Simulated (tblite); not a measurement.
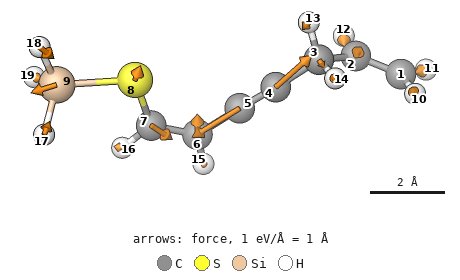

Starting geometry of C7H10SSi with the computed forces as orange arrows. A ball-and-stick model, seen from a free direction.

Method: GFN2-xTB geometry optimisation, gas phase (tblite 0.8.0). 

### Is this structure relaxed? If not, where do the atoms go?

It isn't relaxed: the largest force vector, on C5, is 1.61 eV/Å. The final displacements have little in common with the starting forces (cosine between the two patterns 0.22). The largest moves after the best rigid fit, 0.14 Å, are those of H17 and H18. By element the largest moves are H 0.14 Å, S 0.09 Å, Si 0.07 Å, C 0.05 Å. Among the contacts that change: Si9–H18 1.481 → 1.451 Å, Si9–H17 1.485 → 1.460 Å, C5–C6 1.423 → 1.405 Å, C2–H12 1.099 → 1.082 Å. Among the angles between lasting bonds that change: S8–Si9–H18 109.3° → 103.3°, C7–S8–Si9 105.6° → 100.3°, C6–C7–H16 117.8° → 121.1°. After 41 geometry steps the energy has fallen by 10.8 kJ/mol. Cost: 0.64 s on 1 thread of Arm Neoverse N1 (shared host).
